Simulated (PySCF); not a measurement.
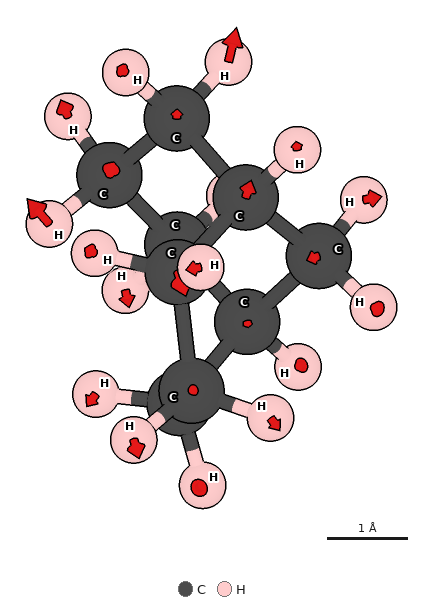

A relaxation of C9H16. The starting structure is drawn; red arrows show the displacements, 10 times their true length. The two geometries are superimposed by the best rigid fit.

The picture is a ball-and-stick view, seen from a free direction.

The start comes from GFN2-xTB. Its atoms were then displaced at random by about 0.01 Å.

Computed with PBE0-D3(BJ)/def2-SVP geometry optimisation, gas phase (PySCF). 

Question: Describe the change and its energy.

Answer: The energy falls by 5.01 kcal/mol in 3 geometry steps. The atom that moves furthest after the best rigid fit is an H atom (0.048 Å). Largest moves by element: H 0.048 Å, C 0.042 Å. Near-neighbour distances that change, for instance: C–C 1.500 → 1.552 Å, C–H 1.072 → 1.105 Å, C–C 1.495 → 1.527 Å, C–C 1.555 → 1.527 Å. Among the angles between lasting bonds that change: C–C–H 112.7° → 109.5°, H–C–H 108.0° → 105.4°, C–C–C 112.7° → 110.4°.

The PBE0-D3(BJ)/def2-SVP geometry optimisation behind this (25 atoms in its input) needed 1.9 min of wall time on one thread of Intel Xeon Platinum 8488C, with a peak memory of 0.9 GiB. The host was shared, so the time is rough.
